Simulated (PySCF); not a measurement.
# C₅H₉NO₃: a tour of settings

Which settings matter for C₅H₉NO₃ (`CN(C)C(=O)COC=O`)?

Computed with PySCF 2.14.0, with density-fitted response routines of our own, on a single molecule, in the gas phase or a continuum. Atoms are numbered from 0 throughout.

## (1) The starting structure

18 atoms, charge 0, multiplicity 1; geometry from: GFN2-xTB.

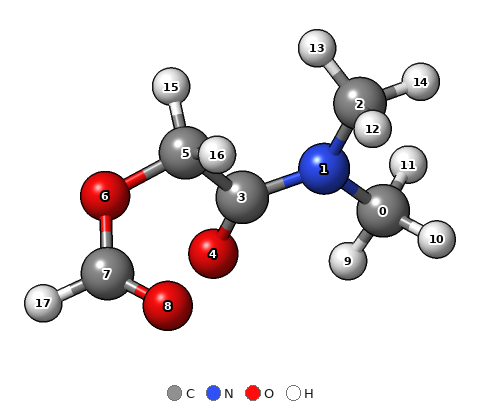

As it starts; carbon grey, nitrogen blue, oxygen red, hydrogen white, atoms numbered.

## (2) Excited states and response: mPW1PW91/6-31G*

Job settings and geometry (Å):

```
{"job": {"kind": "uv", "xc": "mPW1PW91", "basis": "6-31G*", "nstates": 25, "ntriplets": 5, "tda": false}, "charge": 0, "multiplicity": 1}
C     -1.876618     0.043022    -1.410164
N     -1.043594     0.151734    -0.232134
C     -1.579781     0.908965     0.873546
C      0.210042    -0.343811    -0.271635
O      0.665546    -0.947161    -1.218638
C      1.055848    -0.108748     0.992414
O      2.382402    -0.546407     0.743822
C      3.078483     0.209669    -0.091089
O      2.744396     1.267842    -0.535072
H     -1.309824    -0.483041    -2.175332
H     -2.146357     1.034691    -1.777819
H     -2.784788    -0.518317    -1.182033
H     -1.175409     1.925279     0.898469
H     -1.367200     0.422016     1.825029
H     -2.660006     0.972073     0.756744
H      0.689831    -0.708747     1.827255
H      1.060006     0.955947     1.249894
H      4.048266    -0.275249    -0.284911
```

Level: TDDFT mPW1PW91/6-31G*, vertical, gas phase, core orbitals frozen in the response.

The run is started by

```console
$ OMP_NUM_THREADS=1 python probes_run.py task.json out
```

This one command runs all jobs of the session in turn.

Standard output:

```text
coarse grid: 15336 points
cycle   1  E = -476.0538061676  dE =  1.638e+00  |g| = 1.165e+00  |ddm| = 4.107e+00
cycle   2  E = -475.1884036249  dE =  8.654e-01  |g| = 2.378e+00  |ddm| = 3.304e+00
cycle   3  E = -476.3080748337  dE = -1.120e+00  |g| = 2.955e-01  |ddm| = 2.572e+00
cycle   4  E = -476.3233182067  dE = -1.524e-02  |g| = 1.284e-01  |ddm| = 3.331e-01
cycle   5  E = -476.3262876043  dE = -2.969e-03  |g| = 2.602e-02  |ddm| = 9.859e-02
cycle   6  E = -476.3264233677  dE = -1.358e-04  |g| = 1.111e-02  |ddm| = 2.969e-02
cycle   7  E = -476.3264441734  dE = -2.081e-05  |g| = 4.223e-03  |ddm| = 1.102e-02
cycle   8  E = -476.3264476165  dE = -3.443e-06  |g| = 7.767e-04  |ddm| = 3.674e-03
final grid: 149008 points
cycle   9  E = -476.2483506412  dE = -3.872e-05  |g| = 1.022e-02  |ddm| = 3.013e-02
cycle  10  E = -476.2483129237  dE =  3.772e-05  |g| = 1.719e-02  |ddm| = 2.166e-02
cycle  11  E = -476.2483721376  dE = -5.921e-05  |g| = 2.742e-03  |ddm| = 1.545e-02
cycle  12  E = -476.2483736423  dE = -1.505e-06  |g| = 3.800e-04  |ddm| = 2.390e-03
cycle  13  E = -476.2483736650  dE = -2.272e-08  |g| = 1.555e-04  |ddm| = 3.763e-04
cycle  14  E = -476.2483736693  dE = -4.289e-09  |g| = 5.687e-05  |ddm| = 1.500e-04
cycle  15  E = -476.2483736698  dE = -5.481e-10  |g| = 2.553e-05  |ddm| = 6.118e-05
converged SCF energy = -476.2483736698

Static polarisability (au): isotropic 65.058, principal 54.047 59.790 81.337

Singlet excitations
state   eV       nm        f      main configurations
  1   5.9584    208.1   0.00116   H-1->L+1 0.84, H-1->L 0.12
  2   6.0914    203.5   0.00197   H-2->L 0.87
  3   6.7211    184.5   0.00298   H->L 0.94
  4   6.8391    181.3   0.04674   H-1->L 0.79, H-1->L+1 0.08
  5   7.2537    170.9   0.19549   H->L+1 0.89
  6   7.7464    160.1   0.00901   H-2->L+1 0.92
  7   8.0262    154.5   0.01999   H->L+2 0.98
  8   8.3666    148.2   0.01278   H-3->L+1 0.58, H-3->L 0.34
  9   8.5524    145.0   0.02903   H-1->L+2 0.60, H-3->L 0.16, H-3->L+1 0.12
 10   8.5778    144.5   0.02279   H->L+3 0.28, H-3->L+1 0.23, H-3->L 0.22
 11   8.6197    143.8   0.03155   H->L+3 0.60, H-1->L+2 0.22
 12   8.9235    138.9   0.00182   H-1->L+3 0.78
 13   8.9795    138.1   0.02988   H->L+4 0.86
 14   9.0298    137.3   0.02468   H-4->L 0.54, H-5->L 0.23, H-3->L 0.09
 15   9.3866    132.1   0.00254   H-2->L+2 0.90
 16   9.3944    132.0   0.01389   H->L+5 0.86
 17   9.4286    131.5   0.00467   H-1->L+4 0.97
 18   9.7451    127.2   0.07780   H-4->L+1 0.51, H-2->L+3 0.19
 19   9.8815    125.5   0.10262   H-2->L+3 0.45, H-4->L+1 0.18, H-1->L+5 0.17
 20   9.8918    125.3   0.01395   H-5->L 0.42, H-4->L 0.19, H-2->L+3 0.12
 21   9.9191    125.0   0.00760   H->L+7 0.58, H->L+8 0.14
 22   9.9651    124.4   0.01531   H->L+6 0.50, H-1->L+5 0.26, H->L+8 0.10
 23   9.9966    124.0   0.04452   H-1->L+5 0.28, H-5->L+1 0.19, H-6->L+1 0.14
 24  10.0239    123.7   0.01332   H-6->L+1 0.36, H-1->L+5 0.16, H->L+6 0.09
 25  10.1222    122.5   0.00565   H-3->L+2 0.82

Triplet excitations (Tamm-Dancoff, eV): 5.1866 5.4466 5.4923 6.0916 6.7114
```

It took 43 s on 1 thread of Arm Neoverse V1, shared host; peak memory 0.79 GiB.

Frontier orbitals and where they lie:

| orbital | eV | atoms |
| --- | --- | --- |
| HOMO−3 | -8.81 | O6 48 %, O8 34 %, O4 5 % |
| HOMO−2 | -7.93 | O8 72 %, O6 8 %, H17 8 % |
| HOMO−1 | -7.27 | O4 69 %, C5 10 %, C3 6 % |
| HOMO | -6.97 | N1 49 %, O4 28 %, H12 4 % |
| LUMO | 0.72 | C7 53 %, O8 27 %, O6 10 % |
| LUMO+1 | 1.00 | C3 42 %, O4 23 %, N1 11 % |
| LUMO+2 | 2.37 | C2 23 %, H13 12 %, C5 11 % |

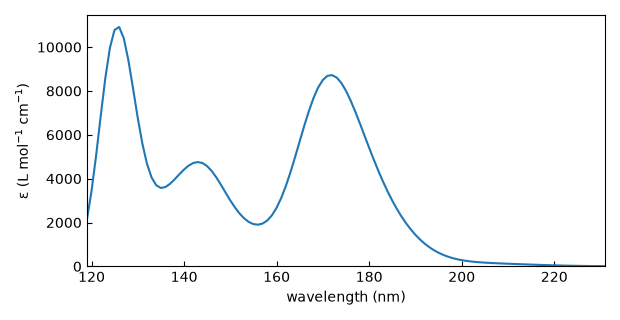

Absorption spectrum: each of the 25 states is a Gaussian band of 0.4 eV half-width at 1/e. Beyond the last state computed it falls off for lack of states.

Further results of this job:

```csv
property,computed
dipole moment (D),4.37
polarisability (Å³),9.64
HOMO–LUMO gap (eV),7.69
−ε(HOMO) (eV),6.97
```

## (3) Shielding tensors: CAM-B3LYP/pcSseg-1

Job settings and geometry (Å):

```
{"job": {"kind": "nmr", "xc": "CAM-B3LYP", "basis": "pcSseg-1", "pop": true, "scf": {"max_cycle": 81}}, "charge": 0, "multiplicity": 1}
C     -1.820319     0.041731    -1.367859
N     -1.012286     0.147182    -0.225170
C     -1.532388     0.881696     0.847340
C      0.203741    -0.333497    -0.263486
O      0.645580    -0.918746    -1.182079
C      1.024173    -0.105486     0.962642
O      2.310930    -0.530015     0.721507
C      2.986129     0.203379    -0.088356
O      2.662064     1.229807    -0.519020
H     -1.270529    -0.468550    -2.110072
H     -2.081966     1.003650    -1.724484
H     -2.701244    -0.502767    -1.146572
H     -1.140147     1.867521     0.871515
H     -1.326184     0.409356     1.770278
H     -2.580206     0.942911     0.734042
H      0.669136    -0.687485     1.772437
H      1.028206     0.927269     1.212397
H      3.926818    -0.266992    -0.276364
```

Level: GIAO CAM-B3LYP/pcSseg-1 NMR shielding, non-relativistic, gas phase.

Standard output:

```text
final grid: 149008 points
cycle   1  E = -475.8336853269  dE =  2.597e+00  |g| = 1.222e+00  |ddm| = 3.758e+00
cycle   2  E = -475.4843037471  dE =  3.494e-01  |g| = 1.891e+00  |ddm| = 2.372e+00
cycle   3  E = -476.1035205782  dE = -6.192e-01  |g| = 1.842e-01  |ddm| = 1.613e+00
cycle   4  E = -476.1084176385  dE = -4.897e-03  |g| = 9.086e-02  |ddm| = 1.580e-01
cycle   5  E = -476.1097841596  dE = -1.367e-03  |g| = 1.136e-02  |ddm| = 5.679e-02
cycle   6  E = -476.1098106991  dE = -2.654e-05  |g| = 5.573e-03  |ddm| = 1.282e-02
cycle   7  E = -476.1098161780  dE = -5.479e-06  |g| = 2.361e-03  |ddm| = 5.788e-03
cycle   8  E = -476.1098172675  dE = -1.090e-06  |g| = 7.865e-04  |ddm| = 2.513e-03
cycle   9  E = -476.1098174382  dE = -1.707e-07  |g| = 1.353e-04  |ddm| = 1.168e-03
cycle  10  E = -476.1098174437  dE = -5.521e-09  |g| = 6.941e-05  |ddm| = 2.551e-04
cycle  11  E = -476.1098174447  dE = -9.826e-10  |g| = 2.043e-05  |ddm| = 7.066e-05
converged SCF energy = -476.1098174447

GIAO shielding tensors (ppm)
atom      isotropic    diamagn.    paramagn.     s11        s22        s33       span
  0 C      157.558     245.014     -87.456    137.204    145.241    190.228     53.024
  1 N      175.614     335.391    -159.777     69.661    190.322    266.859    197.197
  2 C      158.223     246.468     -88.245    138.667    145.148    190.853     52.185
  3 C       23.303     252.328    -229.025    -62.352     37.109     95.150    157.502
  4 O      -40.201     405.596    -445.797   -346.169   -146.555    372.121    718.290
  5 C      129.235     253.405    -124.170     99.608    123.508    164.588     64.980
  6 O      163.444     398.573    -235.129     -7.791    236.783    261.339    269.131
  7 C       25.999     242.961    -216.962    -72.938     67.135     83.798    156.736
  8 O      -72.544     406.733    -479.278   -354.267   -190.025    326.659    680.926
  9 H       27.939      31.864      -3.925     22.092     29.077     32.647     10.555
 10 H       30.503      31.103      -0.600     25.623     28.380     37.508     11.885
 11 H       30.528      30.848      -0.320     25.320     28.441     37.824     12.504
 12 H       29.640      32.045      -2.405     25.205     27.792     35.921     10.716
 13 H       29.922      32.470      -2.548     25.191     29.116     35.457     10.266
 14 H       30.119      31.312      -1.194     25.052     29.121     36.183     11.132
 15 H       28.516      32.606      -4.091     23.068     30.316     32.163      9.095
 16 H       27.613      34.661      -7.049     22.881     28.116     31.841      8.959
 17 H       24.495      26.278      -1.782     19.802     24.007     29.678      9.876
```

It took 43 s on 1 thread of Arm Neoverse V1, shared host; peak memory 1.1 GiB.

All coordinates were scaled by 0.97, so these values belong to a distorted geometry and are kept out of the summary.

## (4) Shielding tensors: PBE0/6-31G

Job settings and geometry (Å):

```
{"job": {"kind": "nmr", "xc": "PBE0", "basis": "6-31G", "pop": true, "gauge": [0, 0, 0], "scf": {"max_cycle": 97}}, "charge": 0, "multiplicity": 1}
C     -1.876618     0.043022    -1.410164
N     -1.043594     0.151734    -0.232134
C     -1.579781     0.908965     0.873546
C      0.210042    -0.343811    -0.271635
O      0.665546    -0.947161    -1.218638
C      1.055848    -0.108748     0.992414
O      2.382402    -0.546407     0.743822
C      3.078483     0.209669    -0.091089
O      2.744396     1.267842    -0.535072
H     -1.309824    -0.483041    -2.175332
H     -2.146357     1.034691    -1.777819
H     -2.784788    -0.518317    -1.182033
H     -1.175409     1.925279     0.898469
H     -1.367200     0.422016     1.825029
H     -2.660006     0.972073     0.756744
H      0.689831    -0.708747     1.827255
H      1.060006     0.955947     1.249894
H      4.048266    -0.275249    -0.284911
```

With the program's defaults for keys left out, this is: common gauge origin PBE0/6-31G NMR shielding, non-relativistic, gas phase.

Standard output:

```text
final grid: 149008 points
cycle   1  E = -475.3813944038  dE =  1.825e+00  |g| = 1.164e+00  |ddm| = 4.243e+00
cycle   2  E = -474.3337406526  dE =  1.048e+00  |g| = 2.545e+00  |ddm| = 4.703e+00
cycle   3  E = -475.6522494332  dE = -1.319e+00  |g| = 3.122e-01  |ddm| = 3.694e+00
cycle   4  E = -475.6701606727  dE = -1.791e-02  |g| = 1.176e-01  |ddm| = 3.957e-01
cycle   5  E = -475.6726843997  dE = -2.524e-03  |g| = 2.182e-02  |ddm| = 1.007e-01
cycle   6  E = -475.6728032588  dE = -1.189e-04  |g| = 5.747e-03  |ddm| = 2.716e-02
cycle   7  E = -475.6728095462  dE = -6.287e-06  |g| = 2.340e-03  |ddm| = 8.729e-03
cycle   8  E = -475.6728105186  dE = -9.724e-07  |g| = 8.828e-04  |ddm| = 2.704e-03
cycle   9  E = -475.6728106669  dE = -1.483e-07  |g| = 2.692e-04  |ddm| = 1.194e-03
cycle  10  E = -475.6728106812  dE = -1.426e-08  |g| = 7.473e-05  |ddm| = 3.307e-04
cycle  11  E = -475.6728106824  dE = -1.188e-09  |g| = 1.748e-05  |ddm| = 9.197e-05
cycle  12  E = -475.6728106824  dE = -6.605e-11  |g| = 5.204e-06  |ddm| = 2.908e-05
converged SCF energy = -475.6728106824

GIAO shielding tensors (ppm)
atom      isotropic    diamagn.    paramagn.     s11        s22        s33       span
  0 C      202.880     338.871    -135.991    156.245    192.950    259.444    103.199
  1 N      283.540     556.279    -272.739    151.093    303.551    395.975    244.882
  2 C      219.670     368.591    -148.922    184.304    212.620    262.085     77.781
  3 C      199.644     561.650    -362.006     46.944    212.421    339.566    292.622
  4 O      -49.058     512.460    -561.518   -296.029   -194.721    343.575    639.604
  5 C      281.761     492.497    -210.736    241.430    296.929    306.923     65.493
  6 O      149.864     504.658    -354.794     19.015    186.930    243.647    224.632
  7 C       41.998     318.846    -276.847    -20.914     46.150    100.758    121.672
  8 O     -109.425     463.437    -572.862   -395.258   -222.628    289.611    684.869
  9 H       47.657      70.576     -22.920    -36.739     53.630    126.079    162.819
 10 H       10.932       8.771       2.160    -36.858    -24.277     93.930    130.787
 11 H       -0.464     -10.873      10.409    -46.320    -33.845     78.772    125.092
 12 H       50.917      74.712     -23.796     -6.439     41.627    117.562    124.001
 13 H       60.161      88.413     -28.251      3.910     59.426    117.149    113.239
 14 H       -4.247     -16.387      12.140    -58.179    -23.904     69.342    127.521
 15 H       74.374     104.649     -30.275      3.985     74.310    144.827    140.842
 16 H      102.993     154.948     -51.955     38.439    111.966    158.573    120.134
 17 H      -84.532    -131.714      47.182   -197.832   -134.762     78.997    276.829
```

Run time: 9.4 s. Hardware: 1 thread of Arm Neoverse V1, shared host; peak memory 0.61 GiB.

It converged, yet the result is unsound: a common gauge origin replaces GIAOs, so the shieldings depend on where the origin lies.

## (5) Shielding tensors: BHandHLYP/cc-pVDZ

Same as in step 4 but for these lines:

```diff
@@ -1,2 +1,2 @@
-{"job": {"kind": "nmr", "xc": "PBE0", "basis": "6-31G", "pop": true, "gauge": [0, 0, 0], "scf": {"max_cycle": 97}}, "charge": 0, "multiplicity": 1}
+{"job": {"kind": "nmr", "xc": "BHandHLYP", "basis": "cc-pVDZ", "pop": true}, "charge": 0, "multiplicity": 1}
 C     -1.876618     0.043022    -1.410164
```

Method: GIAO BHandHLYP/cc-pVDZ NMR shielding, non-relativistic, gas phase.

Standard output:

```text
coarse grid: 15336 points
cycle   1  E = -475.8510921798  dE =  1.910e+00  |g| = 1.142e+00  |ddm| = 7.522e+00
cycle   2  E = -475.5497191153  dE =  3.014e-01  |g| = 1.728e+00  |ddm| = 3.371e+00
cycle   3  E = -476.1133518426  dE = -5.636e-01  |g| = 1.606e-01  |ddm| = 2.047e+00
cycle   4  E = -476.1172340929  dE = -3.882e-03  |g| = 9.105e-02  |ddm| = 2.858e-01
cycle   5  E = -476.1187842519  dE = -1.550e-03  |g| = 1.066e-02  |ddm| = 1.127e-01
cycle   6  E = -476.1188067371  dE = -2.249e-05  |g| = 7.511e-03  |ddm| = 2.309e-02
cycle   7  E = -476.1188185418  dE = -1.180e-05  |g| = 2.256e-03  |ddm| = 1.046e-02
cycle   8  E = -476.1188199573  dE = -1.416e-06  |g| = 7.141e-04  |ddm| = 4.748e-03
final grid: 149008 points
cycle   9  E = -476.1337698289  dE = -1.893e-05  |g| = 3.049e-03  |ddm| = 3.290e-02
cycle  10  E = -476.1337705117  dE = -6.828e-07  |g| = 2.750e-03  |ddm| = 1.021e-02
cycle  11  E = -476.1337721986  dE = -1.687e-06  |g| = 7.083e-04  |ddm| = 4.663e-03
cycle  12  E = -476.1337722946  dE = -9.602e-08  |g| = 1.524e-04  |ddm| = 9.948e-04
cycle  13  E = -476.1337722998  dE = -5.259e-09  |g| = 5.068e-05  |ddm| = 2.723e-04
cycle  14  E = -476.1337723004  dE = -5.405e-10  |g| = 1.549e-05  |ddm| = 8.050e-05
converged SCF energy = -476.1337723004

GIAO shielding tensors (ppm)
atom      isotropic    diamagn.    paramagn.     s11        s22        s33       span
  0 C      165.874     246.157     -80.283    147.208    153.371    197.043     49.835
  1 N      176.064     320.901    -144.838     76.069    196.045    256.077    180.008
  2 C      165.190     247.275     -82.085    145.387    154.036    196.146     50.759
  3 C       34.003     257.980    -223.977    -50.465     46.214    106.262    156.727
  4 O      -39.864     404.093    -443.957   -334.909   -153.290    368.607    703.516
  5 C      137.551     256.010    -118.460    107.859    131.735    173.058     65.199
  6 O      168.704     394.813    -226.109     -1.704    249.327    258.491    260.195
  7 C       41.376     248.518    -207.142    -58.801     80.710    102.221    161.022
  8 O      -74.494     403.338    -477.832   -353.207   -201.518    331.245    684.452
  9 H       27.312      31.677      -4.365     21.679     28.252     32.005     10.326
 10 H       29.677      30.533      -0.855     25.177     27.700     36.155     10.978
 11 H       29.735      30.125      -0.390     25.010     27.736     36.459     11.449
 12 H       28.860      32.045      -3.186     24.842     27.072     34.666      9.824
 13 H       29.179      32.616      -3.437     24.764     28.464     34.308      9.544
 14 H       29.369      30.345      -0.977     24.650     28.391     35.066     10.415
 15 H       27.852      33.450      -5.597     22.836     29.532     31.190      8.354
 16 H       27.000      35.750      -8.750     22.476     27.439     31.083      8.607
 17 H       23.894      25.613      -1.719     19.836     23.548     28.297      8.461
```

Wall time 24 s (1 thread of Arm Neoverse V1, shared host); peak memory 0.88 GiB.

The references, computed at this level on geometries of the same kind, shield at (ppm): ¹H TMS 31.94, ¹³C TMS 199.4, ¹⁵N NH3 275.4, ¹⁷O H2O 346.5. Their shielding less the atom's gives the shift. The references are single molecules in the gas phase, so shifts against H2O, NH3, PH3, H3PO4 or CFCl3 are not on the usual liquid scales and can be off by tens of ppm. Atoms listed in one row are averaged.

| atoms | environment | σ (ppm) | δ (ppm) |
| --- | --- | --- | --- |
| C3 | amide carbonyl carbon | 34.0 | 165.4 |
| C7 | ester carbonyl carbon | 41.4 | 158.0 |
| C5 | sp3 CH2 bonded to O, α to a carbonyl | 137.6 | 61.9 |
| C2 | methyl carbon bonded to N | 165.2 | 34.2 |
| C0 | methyl carbon bonded to N | 165.9 | 33.5 |
| H17 | hydrogen on an ester carbonyl carbon | 23.89 | 8.04 |
| H15, H16 | hydrogen on an sp3 CH2 bonded to O, α to a carbonyl | 27.43 | 4.51 |
| H9, H10, H11 | hydrogen on a methyl carbon bonded to N | 28.91 | 3.03 |
| H12, H13, H14 | hydrogen on a methyl carbon bonded to N | 29.14 | 2.80 |
| N1 | amide-type nitrogen | 176.1 | 99.3 |
| O8 | ester carbonyl oxygen | -74.5 | 421.0 |
| O4 | amide-type carbonyl oxygen | -39.9 | 386.3 |
| O6 | ester alkoxy oxygen | 168.7 | 177.8 |

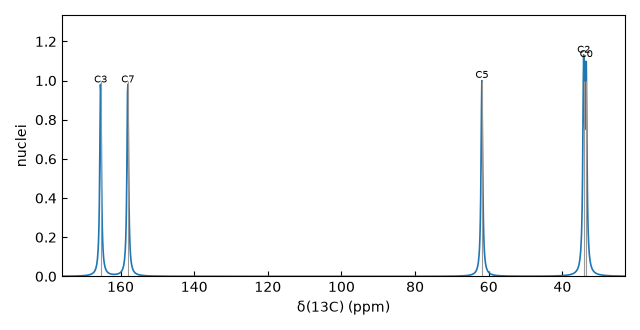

¹³C lines at the computed shifts, without couplings. Lines are broadened to a width of 0.53 ppm (Lorentzian).

The run also stored atomic charges by several schemes (e):

| atoms | Mulliken | IAO | Hirshfeld | ESP fit |
| --- | --- | --- | --- | --- |
| C0 | 0.07 | -0.29 | -0.06 | -0.35 |
| N1 | -0.36 | -0.21 | -0.04 | 0.01 |
| C2 | 0.08 | -0.28 | -0.05 | -0.37 |
| C3 | 0.22 | 0.45 | 0.18 | 0.45 |
| O4 | -0.32 | -0.52 | -0.30 | -0.49 |
| C5 | 0.16 | -0.09 | 0.00 | 0.04 |
| O6 | -0.29 | -0.35 | -0.11 | -0.37 |
| C7 | 0.32 | 0.46 | 0.20 | 0.54 |
| O8 | -0.29 | -0.47 | -0.27 | -0.48 |

Mulliken charges:

C0 0.07; N1 -0.36; C2 0.08; C3 0.22; O4 -0.32; C5 0.16; O6 -0.29; C7 0.32; O8 -0.29; H9 0.07; H10 0.03; H11 0.03; H12 0.05; H13 0.04; H14 0.04; H15 0.07; H16 0.06; H17 0.02

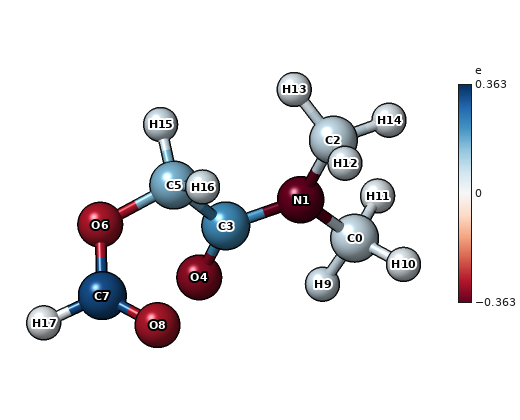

Mulliken charges, as colours on the atoms.

Mayer bond orders: C0–N1 1.00, N1–C2 1.02, N1–C3 1.22, C3–O4 2.04, C3–C5 0.97, C5–O6 0.97, O6–C7 1.21, C7–O8 2.11.

(Continued in part 2 of 2.)
